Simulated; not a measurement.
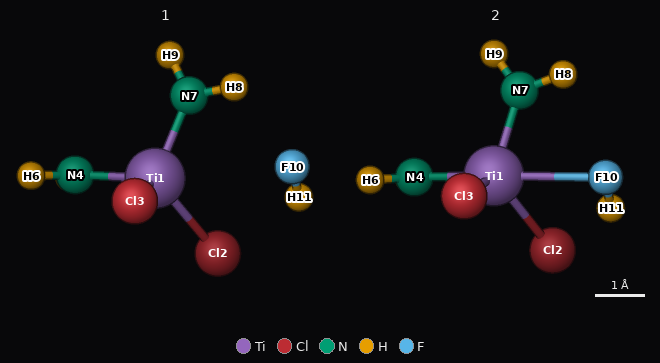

Two geometries of TiN2H5Cl2F, drawn at one scale. One is the start of a relaxation, the other its converged end. A ball-and-stick model, seen at a tilt.

These are results of RKS BLYP-D4/def2-SVP, not measurements. (no spin polarisation; force threshold 0.03 eV/Å; at most 50 steps)

Which geometry has the lower energy?

Structure 2 is the relaxed one. The run was meant to prepare an end point of a later path (reaction) calculation, from a guessed geometry; whether the relaxed structure still is that end point isn't judged here. The energy falls by 3.56 kcal/mol in 10 geometry steps. Largest force component: 0.69 eV/Å at the start, 0.0099 eV/Å at the end. The largest move after the best rigid fit is that of an H atom, 0.47 Å. By element the largest moves are H 0.47 Å, F 0.42 Å, Ti 0.21 Å, N 0.20 Å, Cl 0.12 Å. Among the contacts that change: F–Ti 3.027 → 2.457 Å, Cl–H 2.562 → 2.033 Å, H–Ti 3.023 → 2.512 Å, F–H 0.936 → 0.970 Å. New bonds form, among them: F–Ti (3.03 → 2.46 Å). Among the angles between lasting bonds that change: Cl–Ti–N 106.7° → 101.1°, Cl–Ti–Cl 116.6° → 122.2°, Cl–Ti–N 106.0° → 101.4°. Cost: 27 s on 4 threads of Arm Neoverse V1, with other jobs on the host, peak memory 0.22 GiB.

Limits of the set-up: the start holds two separate molecules, 2.2 Å apart at their closest, whose relative position is a soft coordinate.
